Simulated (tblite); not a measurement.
# BSiNH₇ (charge −1): frequency calculation

System: BSiNH₇, charge −1.
Method: GFN2-xTB, R-SCC (tblite 0.8.0).

The geometry was optimised with GFN2-xTB.

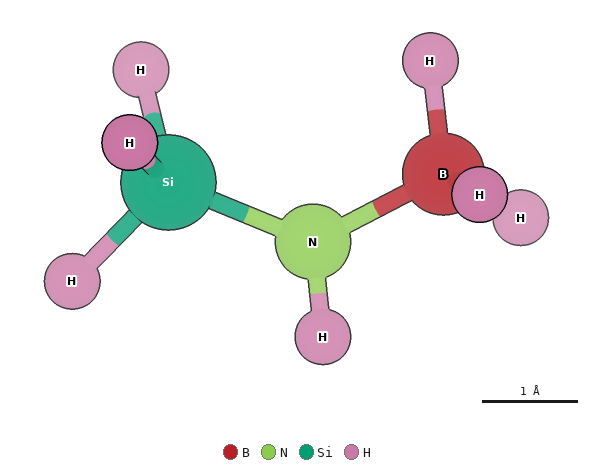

Figure 1. The structure as given in the input (ball-and-stick view, seen on its broad side). Bond lengths as drawn: B–H 1.21 to 1.23 Å, B–N 1.57 Å, H–N 1.01 Å, H–Si 1.48 to 1.50 Å and N–Si 1.67 Å.

**Summary**

| quantity | value |
| --- | --- |
| outcome | converged |
| total energy | −9.688025 hartree |
| basis functions | 24 |
| largest force | 0.001 eV/Å |
| HOMO | −4.22 eV |
| LUMO | 0.59 eV |
| zero-point energy | 0.065994 hartree |
| wavenumbers, lowest and highest | 110 and 3423 cm⁻¹ |
| hardware | 1 thread of Intel Xeon @ 2.70GHz, 189 GiB of memory available, shared host |
| peak memory | 0.067 GiB |

**Input file (job.py)**
```python
import json
import numpy as np
from tblite.interface import Calculator
from tblite.interface import symbols_to_numbers
from ase.data import atomic_masses

symbols = list(map(str, np.loadtxt("geom.xyz", skiprows=2, usecols=0, dtype=str, ndmin=1)))
numbers = np.array(symbols_to_numbers(symbols))
positions = np.loadtxt("geom.xyz", skiprows=2, usecols=(1, 2, 3), ndmin=2) / 0.52917721

xtb = Calculator("GFN2-xTB", numbers, positions, charge=-1, uhf=0)
xtb.set("verbosity", 0)
xtb.set("accuracy", 0.01)
sp = xtb.singlepoint()
h = 0.005  # bohr
n = positions.size
H, D = np.zeros((n, n)), np.zeros((n, 3))
for a in range(n):
    g, d = [], []
    for sign in (1, -1):
        x = positions.ravel().copy()
        x[a] += sign * h
        xtb.update(x.reshape(-1, 3))
        y = xtb.singlepoint()
        g.append(y.get('gradient').ravel())
        d.append(y.get('dipole'))
    H[a], D[a] = (g[0] - g[1]) / (2 * h), (d[0] - d[1]) / (2 * h)
mass = np.repeat(atomic_masses[numbers], 3)
H = (H + H.T) / 2 / np.sqrt(np.outer(mass, mass))
# project out translations and rotations
com = positions - atomic_masses[numbers] @ positions / atomic_masses[numbers].sum()
T = [np.tile(v, len(numbers)) for v in np.eye(3)] + [np.cross(com, v).ravel() for v in np.eye(3)]
U, sv, _ = np.linalg.svd((np.array(T) * np.sqrt(mass)).T)
Q = U[:, (sv > 1e-3 * sv.max()).sum():]
w, V = np.linalg.eigh(Q.T @ H @ Q)
freq = np.sign(w) * np.sqrt(np.abs(w)) * 5140.487
inten = (((Q @ V).T / np.sqrt(mass)) @ D) ** 2
inten = inten.sum(axis=1) * 974.88
print(f"E = {sp.get('energy'):.8f} Eh, max gradient {np.abs(sp.get('gradient')).max():.2e} Eh/bohr")
print("mode   frequency/cm^-1   IR/(km/mol)")
for i, (v, s) in enumerate(zip(freq, inten), 1):
    print(f"{i:4d} {v:14.2f} {s:14.3f}")
zpe = freq[freq > 0].sum() / 2 / 219474.63
print(f"imaginary modes: {(freq < -10).sum()}, zero-point energy {zpe:.6f} Eh = {zpe * 2625.4996:.4f} kJ/mol")
out = {k: np.asarray(sp.get(k)).tolist() for k in ("energy", "gradient", "charges", "dipole", "orbital-energies", "orbital-occupations")}
out.update(symbols=symbols, positions=(positions * 0.529177210903).tolist(), frequencies=freq.tolist(), intensities=inten.tolist(), zpe=zpe)
json.dump(out, open("results.json", "w"))
```

**File geom.xyz**
```
10

B     -0.795348     0.868702    -0.924062
N      0.013039    -0.394619    -0.474409
Si     0.647010    -0.689527     1.046561
H     -1.533361     0.544102    -1.843653
H     -1.441021     1.282734     0.017496
H     -0.019813     1.738837    -1.312383
H      0.525739    -0.775885    -1.256086
H      1.366144    -1.997991     1.006284
H     -0.412795    -0.807269     2.070111
H      1.650406     0.230915     1.670131
```

Launch command:
```bash
python job.py
```

**Log**
```
E = -9.68802483 Eh, max gradient 2.74e-05 Eh/bohr
mode   frequency/cm^-1   IR/(km/mol)
   1         109.65          0.229
   2         148.73          4.536
   3         230.14         10.741
   4         408.04         60.565
   5         584.58         50.363
   6         600.79         75.800
   7         718.76         82.913
   8         802.35        257.979
   9         873.71        411.004
  10         875.12        175.765
  11         907.85        105.615
  12         915.61         68.152
  13        1067.97        240.721
  14        1180.75        484.439
  15        1211.53        156.193
  16        1253.71        141.647
  17        1264.38        110.947
  18        1899.86        646.995
  19        1957.79        586.518
  20        2058.62        709.817
  21        2090.86        358.927
  22        2138.17        623.583
  23        2246.04        312.628
  24        3423.07         40.072
imaginary modes: 0, zero-point energy 0.065994 Eh = 173.2675 kJ/mol
```

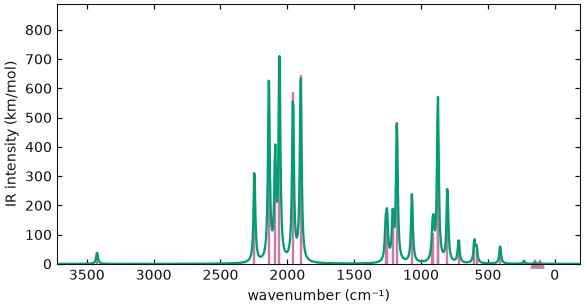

Figure 2. Harmonic infrared spectrum, unscaled: sticks (degenerate modes added up, dark ones marked on the axis) with a Lorentzian envelope of 16 cm⁻¹ full width, scaled to the tallest stick. 24 modes from 110 to 3423 cm⁻¹, none imaginary. The strongest line is at 2059 cm⁻¹ (710 km/mol).

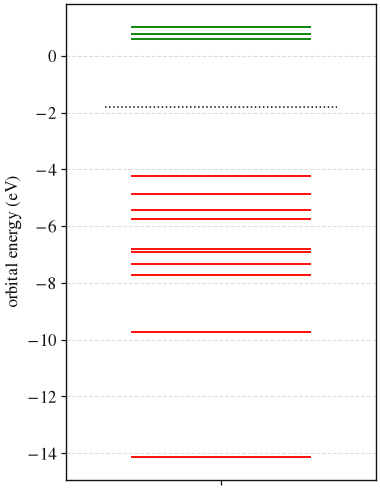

Figure 3. Orbital energies near the frontier; the dotted line parts filled from empty levels, and levels within 0.02 eV of each other stand side by side. Highest filled −4.22 eV, lowest empty 0.59 eV, 4.81 eV apart.

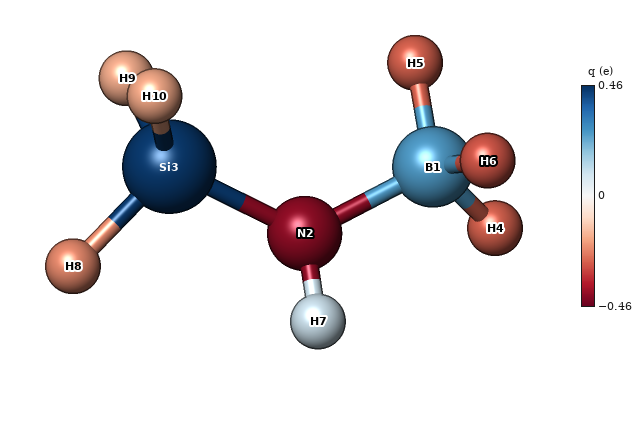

Figure 4. Mulliken charges, as the colour of each atom (ball-and-stick view, seen at a tilt; atoms are numbered from 1 in the order of the input). By element: B +0.26, N −0.41, Si +0.44 and H −0.28 to +0.10 e.

Cost: the tblite run behind this (10 atoms in its input) needed 0.37 s of wall time on one thread of Intel Xeon at 2.7 GHz. The machine was shared, so the time is rough.
